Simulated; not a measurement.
# Offsets and T(E) for GaAs/AlAs, part 4 of 4

Is the second crystal in GaAs/AlAs a barrier for electrons, for holes, or both? The lead is GaAs zinc blende(001) and the layer set into it AlAs zinc blende(001), on a common net of side 4.066 Å (+0.0 % and +0.4 % against typed lattice constants near PBE's). Layer spacings come from each crystal relaxed along the normal on that net, and the joins take bond lengths estimated from both crystals. The first steps treat the bulk crystals alone. A measured valence offset exists (0.57 eV, GaAs higher) and is compared at the end.

PBE DFT, plane waves, PAW files (the session's first sound run).

So far. Step 11 (Aligning the bands): The valence offset is -0.45 eV. Inside the windows the averaged potential varies by 0.0019 eV at most, within the program's limit of 0.03 eV. By hand: the valence edge lies +1.602 eV from the mean potential in the first crystal and +1.057 eV in the second, and the means differ by +0.094 eV across the join, so the offset is (+1.057) − (+1.602) + (+0.094) = -0.452 eV. Step 13 (Relaxing the interfaces): The largest force component on a free atom ends at 0.0056 eV/Å.

## 14. T(E) with relaxed joins, stack GaAs 12 / AlAs 12, barrier thickness 17.12 Å

This step: PBE DFT, plane waves, PAW files; ballistic transmission by layer matching, the first crystal as both leads.

T(E) again on the relaxed positions.

input.yaml reads:

```yaml
crystal:
  lattice:
    - [4.066, 0.0, 0.0]
    - [0.0, 4.066, 0.0]
    - [0.0, 0.0, 34.3081099486]
  atoms:
    - { symbol: Ga, position: [0.0, 0.0, -1.81719e-05] }
    - { symbol: As, position: [0.5, 0.0, 0.0417596065] }
    - { symbol: Ga, position: [0.5, 0.5, 0.083536656] }
    - { symbol: As, position: [0.0, 0.5, 0.125304984] }
    - { symbol: Ga, position: [0.0, 0.0, 0.167073312] }
    - { symbol: As, position: [0.5, 0.0, 0.20884164] }
    - { symbol: Ga, position: [0.5, 0.5, 0.250609968] }
    - { symbol: As, position: [0.0, 0.5, 0.2923782961] }
    - { symbol: Ga, position: [0.0, 0.0, 0.3341466241] }
    - { symbol: As, position: [0.5, 0.0, 0.3759149521] }
    - { symbol: Ga, position: [0.5, 0.5, 0.4176728505] }
    - { symbol: As, position: [0.0, 0.5, 0.4596342121] }
    - { symbol: Al, position: [0.0, 0.0, 0.5010374525] }
    - { symbol: As, position: [0.5, 0.0, 0.5425894219] }
    - { symbol: Al, position: [0.5, 0.5, 0.5841432993] }
    - { symbol: As, position: [0.0, 0.5, 0.6257054161] }
    - { symbol: Al, position: [0.0, 0.0, 0.6672612687] }
    - { symbol: As, position: [0.5, 0.0, 0.7088218345] }
    - { symbol: Al, position: [0.5, 0.5, 0.7503853201] }
    - { symbol: As, position: [0.0, 0.5, 0.7919488271] }
    - { symbol: Al, position: [0.0, 0.0, 0.8335241728] }
    - { symbol: As, position: [0.5, 0.0, 0.8750985911] }
    - { symbol: Al, position: [0.5, 0.5, 0.9166702042] }
    - { symbol: As, position: [0.0, 0.5, 0.9580460841] }
kpoints:
  mp_grid: { grid: [6, 6, 1] }
scf:
  occupations: { method: fermi_dirac, width: 0.02585 }
  max_iter: 120
hamiltonian:
  xc: pbe
output:
  eigenvalues: true
  transmission:
    leads: [[5, 7]]
    kpoints: [[0.0, 0.0]]
    e_range: [-1.58, 2.12]
    de: 0.05
  write_potential: true
  write_density: true
  volumetric_format: npy
checkpoint:
  write: relaxed.run
  compress: false
  write_wavefunctions: false
```

Launch:

```console
> dft run input.yaml --threads 4 --pin off --max-ram 16384MiB --backend cpu --events-out ev --progress --plain --runs-dir out
```

Numbers of over 12 decimals in the logs are rounded to 6 here.

The program printed:

```text
[...]
Crystal: 24 atoms, lattice volume = 567.194 Å³
Basis set: ecut = 420 eV, 11107 PW (Γ)
Bands: 166, of which v1, the nominal top of the filled ones, is band 138 counted from 1 (137 counted from 0)
Symmetry: 4 space group operations
[...]
k-points: 16 of 36
[...]
SCF iter   1: F=—  HF=-84206.784930 eV  |F-HF|=—  |Δ(HF+E_count)|=         —  Δρ=1.75e-3  dr2=5.12e-2  ethr=1.77e-3  ⟨swp⟩=5.9  Hψ=9618  notcnv=0  defer=55
[...]
SCF iter   9: F=-84206.769146 eV  HF=-84206.769146 eV  |F-HF|=1.09e-8  |Δ(HF+E_count)|=   1.28e-7  Δρ=1.20e-6  dr2=9.09e-9  ethr=3.62e-11  ⟨swp⟩=9.5  Hψ=11049  notcnv=0
SCF 1 converged in 9 iterations: F = -84206.769146 eV  dr2 = 9.09e-9
[...]
transmission: 12 of 43 steps passed
transmission: 20 of 43 steps passed
[...]
transmission: 43 of 43 steps passed
SCF converged after 9 iterations
Free energy (F): -84206.769146 eV
[...]
Internal energy: -84206.769146 eV  (E = F + TS)
E sigma→0 (E₀):  -84206.769146 eV
Entropy (-TS):   -0.000000 eV (-0.000 meV/atom)
Fermi energy:    7.227764 eV
[...]
--- Band table (eV; the first three rows and the last of 16) ---
  k-point 0: bands = [... 134 lower, 6.5074, 6.7855, 6.8455, 6.8456, 7.5893, 8.0824, 8.2621, 8.4929, ... 24 higher]
  k-point 1: bands = [... 134 lower, 6.4735, 6.4853, 6.5234, 6.7560, 8.4965, 8.5333, 8.6056, 8.7227, ... 24 higher]
  k-point 2: bands = [... 134 lower, 6.0350, 6.1496, 6.2745, 6.4206, 8.2427, 8.2702, 8.7511, 8.8549, ... 24 higher]
  k-point 15: bands = [... 134 lower, 4.4661, 4.4688, 4.4695, 4.4695, 8.1961, 8.2170, 8.7170, 8.7172, ... 24 higher]
--- Transmission ---
  basis      : 145 plane waves across, 43 finite elements along
  points     : 1, as listed
[...]
channels       : 1.000000e0 a spin
[...]
junction   : crystal 0 to crystal 0, 7.20 to 38.64 Å
    transmission   : 7.187091e-2 a spin
[...]
```

The job ended after 72 s (4 threads of Arm Neoverse V1, shared host; peak memory 2.5 GiB).

Numbers from this step:

| Quantity | Value |
| --- | --- |
| free energy | -84206.7691 eV |
| Fermi energy | 7.228 eV |
| potential step in the lower lead | 1.2 meV |

One spin. Table of transmission, mean over the listed wavevectors by energy, zero at the Fermi level:

```csv
energy (eV),"transmission, mean over the listed wavevectors"
-1.4800,3.00
-1.2300,2.64
-0.9800,2.47
-0.7300,0.731
-0.4800,0.225
-0.2300,0
0.0200,0.0719
0.2700,0.100
0.5200,0.123
0.7700,0.175
1.0200,0.0488
1.2700,1.27
1.5200,1.47
1.7700,2.86
1.8200,2.86
2.0200,2.11
```

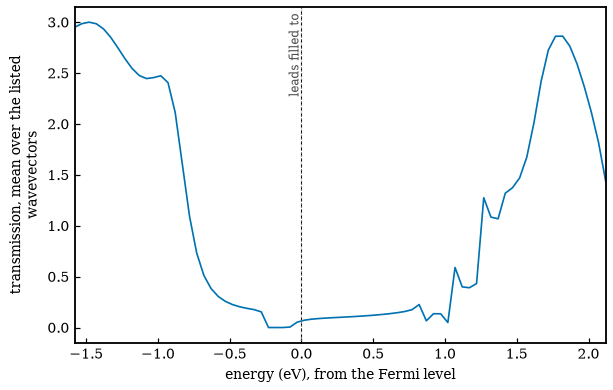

Transmission, mean over the listed wavevectors, plotted against energy.

At the listed wavevectors the lead's channels close after -0.28 eV and open again at -0.08 eV (grid energies). At +0.12 eV, 0.2 eV over the upper of these grid energies, the mean transmission is 0.088, and at -0.48 eV it is 0.23. In the worse lead the potential repeats within 1.2 meV, which the program lets pass.

## 15. Band offsets on the relaxed joins

This step: Band offsets by the line-up of averaged potentials, PBE DFT, plane waves, PAW files.

The spacings at the joins set the interface dipole, so the alignment is repeated on the relaxed stack.

align.yaml reads:

```yaml
offset:
  left: { bulk: { run: GaAs.run }, window: [5.011, 10.739], period: 2.866 }
  right: { bulk: { run: AlAs.run }, window: [22.181, 27.885], period: 2.852 }
  interface: { run: relaxed.run, axis: 3 }
```

Launch:

```console
> dft align-bands align.yaml -- --threads 4 --pin off
```

The program printed:

```text
valence offset -0.444 eV, conduction offset +0.861 eV (right less left)
[...]
line-up +0.1011 eV
```

Run time: 0.09 s. Hardware: 4 threads.

Numbers from this step:

```
valence-band offset                            : -0.4442 eV
conduction-band offset                         : 0.8609 eV
line-up of the mean potentials                 : 0.1011 eV
climb of the potential across the left window  : -0.001217 eV
climb of the potential across the right window : 0.003455 eV
```

The valence offset is -0.44 eV. Inside the windows the averaged potential varies by 0.0035 eV at most, within the program's limit of 0.03 eV. By hand: the valence edge lies +1.602 eV from the mean potential in the first crystal and +1.057 eV in the second, and the means differ by +0.101 eV across the join, so the offset is (+1.057) − (+1.602) + (+0.101) = -0.444 eV.

## 16. A check of the settings: output.transmission.temperature = 150.0

This step: PBE DFT, plane waves, PAW files; ballistic transmission by layer matching, the first crystal as both leads; changed: output.transmission.temperature = 150.0.

System of this step: GaAs (12) / AlAs (2). The cell holds 14 atoms: 6 Ga, 7 As and 1 Al. Cell: a = 4.066 Å, b = 4.066 Å, c = 20.253 Å, α = 84.2°, β = 84.2°, γ = 90.0°. Regions: 0: GaAs, 12 atoms (6 Ga and 6 As); 1: AlAs, 2 atoms (1 Al and 1 As). The structure's axis is c.

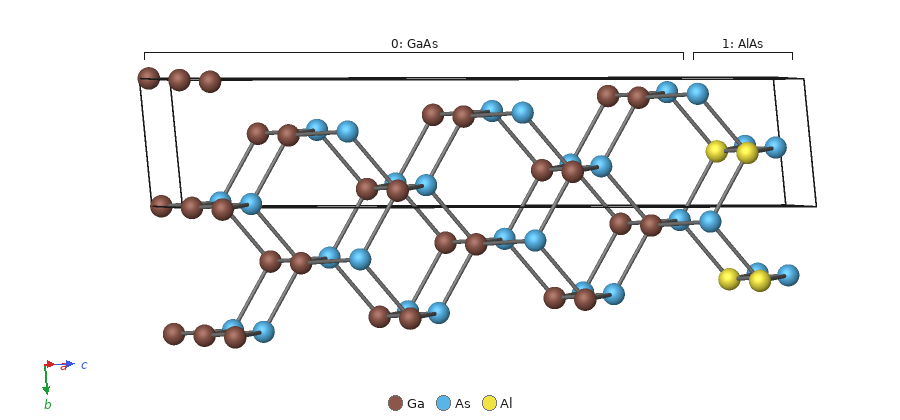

The cell of this step (gallium brown, arsenic blue, aluminium yellow). Bonds to atoms that aren't drawn are left out. 2×2×1 cells are drawn. Some periodic images of atoms are drawn too.

This run repeats an earlier one, its twin (the barrier run, GaAs 12 / AlAs 2), with one setting changed (output.transmission.temperature; files written aside). It is meant to test how the leads' temperature enters. Where the input is shown as a difference, that is against the step before, not the twin.

input.yaml reads:

```yaml
crystal:
  lattice:
    - [4.066, 0.0, 0.0]
    - [0.0, 4.066, 0.0]
    - [2.033, 2.033, 20.0479174856]
  atoms:
    - { symbol: Ga, position: [0.0, 0.0, 0.0] }
    - { symbol: As, position: [0.4642608168, -0.0357391832, 0.0714783663] }
    - { symbol: Ga, position: [0.4285216337, 0.4285216337, 0.1429567326] }
    - { symbol: As, position: [-0.1072175495, 0.3927824505, 0.2144350989] }
    - { symbol: Ga, position: [-0.1429567326, -0.1429567326, 0.2859134652] }
    - { symbol: As, position: [0.3213040842, -0.1786959158, 0.3573918315] }
    - { symbol: Ga, position: [0.2855649011, 0.2855649011, 0.4288701978] }
    - { symbol: As, position: [-0.2501742821, 0.2498257179, 0.5003485641] }
    - { symbol: Ga, position: [-0.2859134652, -0.2859134652, 0.5718269304] }
    - { symbol: As, position: [0.1783473516, -0.3216526484, 0.6433052967] }
    - { symbol: Ga, position: [0.1426081685, 0.1426081685, 0.714783663] }
    - { symbol: As, position: [-0.3931310147, 0.1068689853, 0.7862620293] }
    - { symbol: Al, position: [-0.4285660696, -0.4285660696, 0.8571321392] }
    - { symbol: As, position: [0.0358686592, -0.4641313408, 0.9282626817] }
kpoints:
  mp_grid: { grid: [6, 6, 1] }
scf:
  occupations: { method: fermi_dirac, width: 0.02585 }
  max_iter: 120
hamiltonian:
  xc: pbe
output:
  eigenvalues: true
  transmission:
    leads: [[5, 7]]
    kpoints: [[0.0, 0.0]]
    e_range: [-1.58, 2.12]
    de: 0.05
    temperature: 150.0
  write_potential: true
  write_density: true
  volumetric_format: npy
```

Launch:

```console
> dft run input.yaml --threads 4 --pin off --max-ram 16384MiB --backend cpu --events-out ev --progress --plain --runs-dir out
```

The program printed:

```text
[...]
Crystal: 14 atoms, lattice volume = 331.439 Å³
Basis set: ecut = 420 eV, 6519 PW (Γ)
Bands: 112, of which v1, the nominal top of the filled ones, is band 93 counted from 1 (92 counted from 0)
Symmetry: 1 space group operations
k-points: 20 of 36 (time reversal used)
[...]
SCF iter   1: F=—  HF=-57233.710940 eV  |F-HF|=—  |Δ(HF+E_count)|=         —  Δρ=1.75e-3  dr2=1.91e-2  ethr=1.77e-3  ⟨swp⟩=6.0  Hψ=7953  notcnv=0  defer=18
[...]
SCF iter   9: F=-57233.701740 eV  HF=-57233.701740 eV  |F-HF|=3.03e-9  |Δ(HF+E_count)|=   3.37e-9  Δρ=9.10e-7  dr2=2.87e-9  ethr=2.29e-11  ⟨swp⟩=3.1  Hψ=5501  notcnv=0
SCF 1 converged in 9 iterations: F = -57233.701740 eV  dr2 = 2.87e-9
[...]
transmission: 4 of 26 steps passed
transmission: 12 of 26 steps passed
transmission: 20 of 26 steps passed
transmission: 26 of 26 steps passed
SCF converged after 9 iterations
Free energy (F): -57233.701740 eV
[...]
Internal energy: -57233.701707 eV  (E = F + TS)
E sigma→0 (E₀):  -57233.701724 eV
Entropy (-TS):   -0.000033 eV (-0.002 meV/atom)
Fermi energy:    7.524672 eV
[...]
--- Band table (eV; the first three rows and the last of 20) ---
  k-point 0: bands = [... 89 lower, 6.6348, 7.3252, 7.3253, 7.3277, 7.6943, 8.7457, 8.8795, 9.1350, ... 15 higher]
  k-point 1: bands = [... 89 lower, 6.7003, 6.7406, 6.8440, 7.2162, 9.0002, 9.0562, 9.1704, 9.2375, ... 15 higher]
  k-point 2: bands = [... 89 lower, 6.4721, 6.5045, 6.6468, 6.8430, 8.5116, 8.8366, 9.1388, 9.5120, ... 15 higher]
  k-point 19: bands = [... 89 lower, 4.7388, 4.7448, 4.8811, 4.8838, 8.8695, 9.0274, 9.1715, 9.3165, ... 15 higher]
--- Transmission ---
  basis      : 145 plane waves across, 26 finite elements along
  points     : 1, as listed
[...]
channels       : 0.000000e0 a spin
[...]
slowest decay  : 0.0041 /Å at (0.0000, 0.0000)
  junction   : crystal 0 to crystal 0, 7.20 to 24.38 Å
    transmission   : 0.000000e0 a spin
[...]
```

Wall time 34 s (4 threads); peak memory 1.3 GiB.

This step gave:

```yaml
free_energy: -57233.7017 eV
fermi_energy: 7.525 eV
potential_step_in_the_lower_lead: 0.9 meV
```

One spin. The transmission, mean over the listed wavevectors by energy, zero at the Fermi level:

```csv
energy (eV),"transmission, mean over the listed wavevectors"
-1.380,2.83
-1.180,2.82
-0.980,2.80
-0.780,2.77
-0.580,2.71
-0.380,2.58
-0.180,1.78
0.020,0
0.220,0.906
0.420,0.919
0.620,0.924
0.820,0.926
1.020,0.921
1.220,0.426
1.420,1.52
1.620,2.27
1.820,2.38
1.920,2.39
2.020,2.36
```

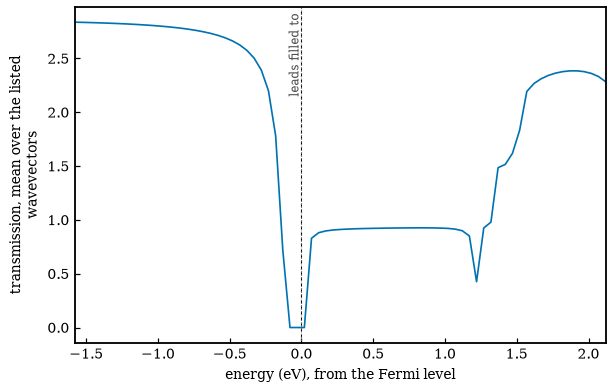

Transmission, mean over the listed wavevectors, plotted against energy.

The temperature enters the conductance and not T(E) itself. No conductance was computed here for it to change.

## 17. What came out

* valence-band offset (barrier less lead): -0.452 eV
* conduction-band offset (barrier less lead): 0.853 eV
* valence-band offset, relaxed joins: -0.444 eV
* conduction-band offset, relaxed joins: 0.861 eV

**Reading.** On joins as laid the valence offset is -0.45 eV and the conduction offset +0.85 eV. The second crystal's gap straddles the lead's (type I), so it is a barrier for electrons and for holes. The offsets join the lowest edges, whatever their valley, so carriers of one wavevector can meet a higher barrier. On relaxed joins the offsets are -0.44 and +0.86 eV, of the same type. Experiment puts the valence edge of GaAs 0.57 ± 0.01 eV above that of AlAs (ballistic carrier spectroscopy, as the slope over an AlGaAs series; Bandgap and Band Offsets Determination of Semiconductor Heterostructures using Three-terminal Ballistic Carrier Spectroscopy, 2009). This run gives +0.44 eV, 0.13 eV under it. Strain and layer thickness needn't match the sample's. A semilocal functional narrows gaps, and that error enters the offsets. The transmission is the mean over the listed wavevectors alone, without spin-orbit coupling.

[Logs are printed without paths, hosts, clocks, repeated set-up lines and the standing remarks that a program may print on its own settings, such as how far it seeks lower states.]

[Hosts, paths, dates, database ids (printed as entryN), source tags and the programs' standing remarks are cut or masked in the printed files.]
